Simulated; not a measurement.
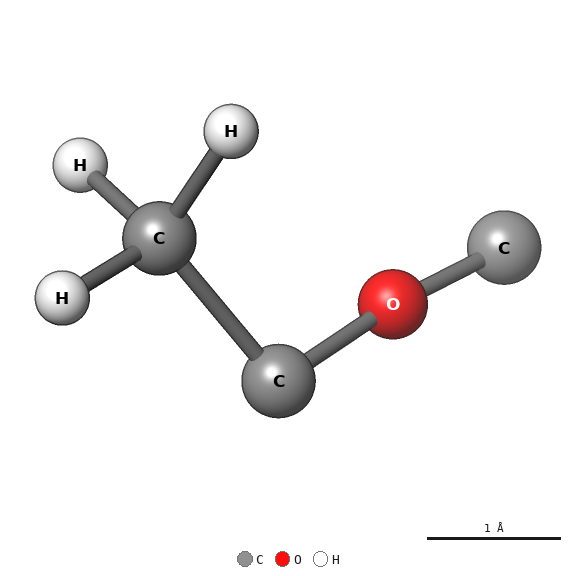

Rendered structure (ball-and-stick style). Every bond is drawn as one stick, whatever its order.

The species has charge −1 and is a spin singlet. Computed geometry: PBE-D4/def2-SVPD optimisation. No frequency run is at hand to confirm it as a minimum.

Describe the molecule.

It has 7 atoms: 3 carbon, 3 hydrogen and 1 oxygen (C₃H₃O⁻). This geometry has Cs symmetry. Coordination: 1 C tetrahedral; 1 C bent; 1 O linear.

The run behind this (7 atoms in its input) needed 15 s (wall time) on 2 threads of Arm Neoverse V1. The host was shared with other jobs. The program was a development build.
